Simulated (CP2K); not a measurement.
# B2PH7 (SMILES B[PH2+][BH3-]): PM6

Aim: the vertical singlet–triplet gap of B2PH7 at PM6, from 2 runs. The job is set up through an ASE script.

The calculation is run with CP2K 2026.2.

### Step 1. The molecule

The species is B2PH7 (10 atoms), meant as a singlet with charge 0. As SMILES, `B[PH2+][BH3-]`. The shape is that of a GFN2-xTB optimisation.

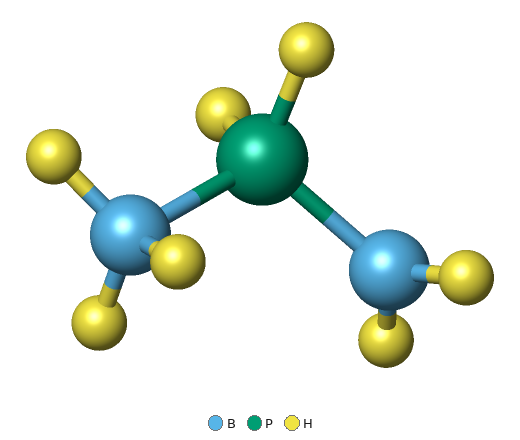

Viewed from a chosen angle; boron blue, phosphorus teal, hydrogen yellow.

### Step 2. Energy and forces at PM6

cp2k_ase.py reads:

```python
import numpy as np
from ase import Atoms
from ase.calculators.cp2k import CP2K

atoms = Atoms(['B', 'P', 'B', 'H', 'H', 'H', 'H', 'H', 'H', 'H'],
              positions=[(-1.337570, 0.322430, -1.001140),
                         (0.153200, 0.715070, -0.005340),
                         (0.882520, -0.916050, 0.770480),
                         (-2.380750, 0.267450, -0.477810),
                         (-1.215440, 0.004950, -2.117760),
                         (-0.139400, 1.691490, 0.929760),
                         (1.062190, 1.429400, -0.765390),
                         (1.832650, -0.554150, 1.387120),
                         (0.000570, -1.351600, 1.443890),
                         (1.142040, -1.608990, -0.163820)])
atoms.set_cell([20.2, 19.3, 19.6])
atoms.center()
inp = """
&FORCE_EVAL
    METHOD Quickstep
    &DFT
        CHARGE 0
        MULTIPLICITY 1
        ! Quickstep
        &QS
            METHOD PM6
            EPS_DEFAULT 1.0E-10
            &SE
                &COULOMB
                    CUTOFF [angstrom] 50
                    RC_RANGE [angstrom] 0
                &END COULOMB
                &EXCHANGE
                    CUTOFF [angstrom] 50
                    RC_RANGE [angstrom] 0
                &END EXCHANGE
            &END SE
        &END QS
        &POISSON
            PERIODIC NONE
            POISSON_SOLVER ANALYTIC
        &END POISSON
        &SCF
            SCF_GUESS ATOMIC
            EPS_SCF 1.0E-06
            MAX_SCF 30
            &OT ON
                MINIMIZER DIIS
                PRECONDITIONER FULL_ALL
            &END OT
            &OUTER_SCF
                EPS_SCF 1.0E-06
                MAX_SCF 5
            &END OUTER_SCF
        &END SCF
        ! extra output
        &PRINT
            &MOMENTS
                PERIODIC F
                REFERENCE COM
                MAX_MOMENT 1
            &END MOMENTS
            &MO_CUBES
                NLUMO 5
                NHOMO -1
                WRITE_CUBE F
            &END MO_CUBES
            &HIRSHFELD OFF
            &END HIRSHFELD
        &END PRINT
    &END DFT
    ! structure
    &SUBSYS
    &END SUBSYS
&END FORCE_EVAL
"""
calc = CP2K(command="cp2k.psmp -s", label="gas", inp=inp, basis_set=None, basis_set_file=None, potential_file=None, pseudo_potential=None, xc=None, cutoff=None, max_scf=None, charge=None, uks=False,
            force_eval_method=None, print_level="LOW", poisson_solver=None, stress_tensor=False)
atoms.calc = calc
e = atoms.get_potential_energy()
f = atoms.get_forces()
print(f"energy = {e:.6f} eV")
print("forces (eV/angstrom):")
for s, v in zip(atoms.get_chemical_symbols(), f):
    print(f"{s:2s} {v[0]:10.5f} {v[1]:10.5f} {v[2]:10.5f}")
```

Launch:

```
$ OMP_NUM_THREADS=1 python cp2k_ase.py
```

Standard output:

```text
energy = -345.269717 eV
forces (eV/angstrom):
B    -3.35558   -1.23631   -2.15235
P     2.39148    1.42112    1.46523
B     0.19088   -1.39933    0.35956
H    -0.56814    0.02414    0.21097
H     0.00843   -0.11261   -0.63016
H    -0.69633    1.23942    1.72645
H     1.54058    0.73722   -1.42777
H     0.22719   -0.10239    0.17713
H     0.08225   -0.27516    0.20665
H     0.17925   -0.29609    0.06429
```

gas.out:

```text
CP2K| version string:                                       CP2K version 2026.2
 CP2K| Input file name                                                   gas.inp

 GLOBAL| Basis set file name                                           BASIS_SET
 GLOBAL| Potential file name                                           POTENTIAL
 GLOBAL| Coordinate file name                                      __STD_INPUT__
 GLOBAL| Method name                                                        CP2K
 GLOBAL| Project name                                                        gas
 GLOBAL| Run type                                                   ENERGY_FORCE
 GLOBAL| FFT library                                                       FFTW3
 GLOBAL| Diagonalization library                                       ScaLAPACK
 GLOBAL| Global print level                                                  LOW
 GLOBAL| Total number of message passing processes                             1
 GLOBAL| Number of threads for this process                                    1
 GLOBAL| CPU model name            Intel(R) Xeon(R) Platinum 8375C CPU @ 2.90GHz

 GENERATE|  Preliminary Number of Bonds generated:                             0
 GENERATE|  Achieved consistency in connectivity generation.

[... 3 lines left out ...]
 *** WARNING in qs_kind_types.F:2264 :: Information provided in the input ***
[... 71 lines left out ...]
  Step     Update method      Time    Convergence         Total energy    Change
[... 17 lines left out ...]
  Heat of formation [kcal/mol]:                                70.60815823206561
[... 14 lines left out ...]
  Step     Update method      Time    Convergence         Total energy    Change
[... 14 lines left out ...]
  Total energy [eV]:                                         -345.26971655467406
[... 4 lines left out ...]
  outer SCF iter =    2 RMS gradient =   0.89E-06 energy =        -12.6884291653
[... 2 lines left out ...]
 SE_DIPOLE| Dipole type                                             non-periodic
[... 1 line left out ...]
 SE_DIPOLE| Moment [Debye]          2.25697489      -5.01144520       2.39362059
[... 2 lines left out ...]
 *** WARNING in qs_scf_post_se.F:140 :: Printing of MO cube files not ***
[... 28 lines left out ...]
 -------------------------------------------------------------------------------
```

Wall time 2.3 s (1 thread of Intel Xeon Platinum 8375C at 2.90GHz (Ice Lake), shared host); peak memory 0.19 GiB.

### Step 3. The triplet

job.py reads:

```python
import numpy as np
from ase import Atoms
from ase.calculators.cp2k import CP2K

atoms = Atoms(['B', 'P', 'B', 'H', 'H', 'H', 'H', 'H', 'H', 'H'],
              positions=[(-1.337570, 0.322430, -1.001140),
                         (0.153200, 0.715070, -0.005340),
                         (0.882520, -0.916050, 0.770480),
                         (-2.380750, 0.267450, -0.477810),
                         (-1.215440, 0.004950, -2.117760),
                         (-0.139400, 1.691490, 0.929760),
                         (1.062190, 1.429400, -0.765390),
                         (1.832650, -0.554150, 1.387120),
                         (0.000570, -1.351600, 1.443890),
                         (1.142040, -1.608990, -0.163820)])
atoms.set_cell([20.2, 19.3, 19.6])
atoms.center()
template = """
&FORCE_EVAL
    METHOD QS
    &DFT
        MULTIPLICITY 3
        UKS T
        &QS
            METHOD PM6
            EPS_DEFAULT 1.0E-10
            &SE
                &COULOMB
                    CUTOFF [angstrom] 50
                    RC_RANGE [angstrom] 0
                &END COULOMB
                &EXCHANGE
                    CUTOFF [angstrom] 50
                    RC_RANGE [angstrom] 0
                &END EXCHANGE
            &END SE
        &END QS
        ! isolated system
        &POISSON
            PERIODIC NONE
            POISSON_SOLVER ANALYTIC
        &END POISSON
        &SCF
            SCF_GUESS ATOMIC
            EPS_SCF 1.0E-06
            MAX_SCF 80
            ADDED_MOS 4
            &DIAGONALIZATION
                ALGORITHM STANDARD
            &END DIAGONALIZATION
            &MIXING
                METHOD DIRECT_P_MIXING
                ALPHA 0.4
            &END MIXING
        &END SCF
        &PRINT
            &MOMENTS
                PERIODIC F
                REFERENCE COM
                MAX_MOMENT 1
            &END MOMENTS
            &MO ON
                ENERGIES T
                OCCUPATION_NUMBERS T
                NDIGITS 6
                &EACH
                    QS_SCF 0
                &END EACH
                ADD_LAST NUMERIC
            &END MO
            &HIRSHFELD OFF
            &END HIRSHFELD
        &END PRINT
    &END DFT
    ! atoms, cell and kinds
    &SUBSYS
    &END SUBSYS
&END FORCE_EVAL
"""
calc = CP2K(command="cp2k.psmp -s", label="run", inp=template, basis_set=None, basis_set_file=None, potential_file=None, pseudo_potential=None, xc=None, cutoff=None, max_scf=None, charge=None, uks=False,
            force_eval_method=None, print_level="LOW", poisson_solver=None, stress_tensor=False)
atoms.calc = calc
print("E / eV:", round(atoms.get_potential_energy(), 6))
forces = atoms.get_forces()
print(np.array2string(forces, precision=5, suppress_small=True))
print("largest force / (eV/A): %.4f" % np.linalg.norm(forces, axis=1).max())
```

Launch:

```
$ OMP_NUM_THREADS=1 python job.py
```

Standard output:

```text
E / eV: -341.322662
[[-3.58021 -1.25416 -2.32171]
 [ 2.7555   1.15602  1.77631]
 [-2.67412 -1.93862 -1.58094]
 [-0.41175  0.18955  0.72982]
 [ 0.56341 -0.04135 -0.67632]
 [-0.81082  1.30506  1.68521]
 [ 1.47091  0.79383 -1.53651]
 [ 1.384    0.72135  0.85987]
 [ 0.42213 -0.41386  0.85249]
 [ 0.88095 -0.51783  0.21177]]
largest force / (eV/A): 4.4476
```

run.out:

```text
CP2K| version string:                                       CP2K version 2026.2
 CP2K| Input file name                                                   run.inp

 GLOBAL| Basis set file name                                           BASIS_SET
 GLOBAL| Potential file name                                           POTENTIAL
 GLOBAL| Coordinate file name                                      __STD_INPUT__
 GLOBAL| Method name                                                        CP2K
 GLOBAL| Project name                                                        run
 GLOBAL| Run type                                                   ENERGY_FORCE
 GLOBAL| FFT library                                                       FFTW3
 GLOBAL| Diagonalization library                                       ScaLAPACK
 GLOBAL| Global print level                                                  LOW
 GLOBAL| Total number of message passing processes                             1
 GLOBAL| Number of threads for this process                                    1
 GLOBAL| CPU model name            Intel(R) Xeon(R) Platinum 8375C CPU @ 2.90GHz

 GENERATE|  Preliminary Number of Bonds generated:                             0
 GENERATE|  Achieved consistency in connectivity generation.

 *** WARNING in qs_kind_types.F:2264 :: Information provided in the input ***
[... 5 lines left out ...]
 *** WARNING in qs_kind_types.F:2264 :: Information provided in the input ***
[... 96 lines left out ...]
  *** SCF run converged in    30 steps ***
[... 9 lines left out ...]
  Heat of formation [kcal/mol]:                               161.62866376546233
[... 26 lines left out ...]
 SE_DIPOLE| Moment [a.u.]          -1.62934606      -1.00472232      -0.99839936
[... 1 line left out ...]
 SE_DIPOLE| Derivative [a.u.]       0.00000000       0.00000000       0.00000000
[... 27 lines left out ...]
 -------------------------------------------------------------------------------
```

Run time: 2 s. Hardware: 1 thread of Intel Xeon Platinum 8375C at 2.90GHz (Ice Lake), shared host; peak memory 0.19 GiB.

### Step 4. What came out

At PM6:

| quantity | value |
| --- | --- |
| singlet: total energy | -12.68843 Eh |
| singlet: dipole moment | 5.99 D |
| singlet: heat of formation | 70.6 kcal/mol |
| triplet: total energy | -12.54338 Eh |
| triplet: dipole moment | 5.49 D |
| triplet: HOMO energy (highest over α and β) | -7.13 eV |
| triplet: LUMO energy (lowest over α and β) | -5.86 eV |
| triplet: heat of formation | 161.6 kcal/mol |
| vertical energy of the triplet above the singlet | 3.947 eV |

In words: At this shape the triplet lies 3.95 eV (381 kJ/mol) above the singlet.
